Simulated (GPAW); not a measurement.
## Property calculation, with input and output: SiH3SO2

The run: property calculation of SiH3SO2, multiplicity 2, SMILES O[SiH](O)[S]. Method and program: PBE/real-space grid, UKS, scalar-relativistic datasets (GPAW 26.7.0).

The geometry comes from this level: GFN2-xTB.

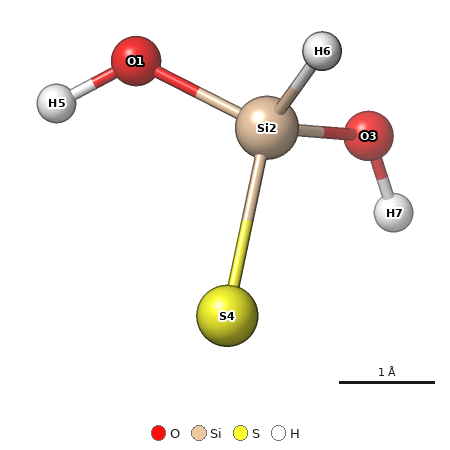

Fig. 1: The structure as given in the input (ball-and-stick view, seen at a tilt; atoms are numbered from 1 in the order of the input). Bond lengths as drawn: H–O 0.95 Å, H–Si 1.44 Å, O–Si 1.61 Å and S–Si 2.15 Å.

**Input (calc.py)**
```python
import numpy as np
from ase.io.zmatrix import parse_zmatrix
from ase.units import Debye
from gpaw import GPAW

# Structure
atoms = parse_zmatrix("""
O
Si 1 1.614113
O 2 1.614927 1 111.90287
S 2 2.15131 1 109.41636 3 -121.47682
H 1 0.953205 2 124.84091 3 111.67158
H 2 1.441968 1 108.00048 5 -129.86203
H 3 0.953348 2 124.57504 6 131.37987
""")
atoms.center(vacuum=4.5)
atoms.set_initial_magnetic_moments([0.25, 0.25, 0.25, 0.25, 0.0, 0.0, 0.0])

# Ground state
calc = GPAW(mode='fd',
            maxiter=66,
            occupations={'name': 'fermi-dirac', 'width': 0.02, 'fixmagmom': True},
            functional='PBE',
            h=0.2,
            xc='PBE',
            symmetry='off',
            txt='-')
atoms.calc = calc

energy = atoms.get_potential_energy()
print(f'Energy = {energy:.5f} eV')
forces = atoms.get_forces()
print('Forces (eV/Ang)')
for symbol, f in zip(atoms.symbols, forces):
    print(f'{symbol:2} {f[0]:9.4f} {f[1]:9.4f} {f[2]:9.4f}')
dipole = atoms.get_dipole_moment() / Debye
print(f'Dipole                  {np.linalg.norm(dipole):.3f} D')
```

Run as:
```bash
OMP_NUM_THREADS=1 python calc.py
```

**The program's output**
```
TypeError: GPAW() got an unexpected keyword argument 'functional'
```

**What the run reported**

| quantity | value |
| --- | --- |
| outcome | refused by the program |
| hardware | 1 thread of Arm Neoverse V1, 24 GiB of memory available, shared host |

**What went wrong**

Some settings of this run were drawn to be unusual or wrong (badkey set to functional). The program refused the input.

Timing: the GPAW run behind this (7 atoms in its input) lasted 0.78 s of wall time on one thread of Arm Neoverse V1. The machine was shared with other jobs, which can slow a run.
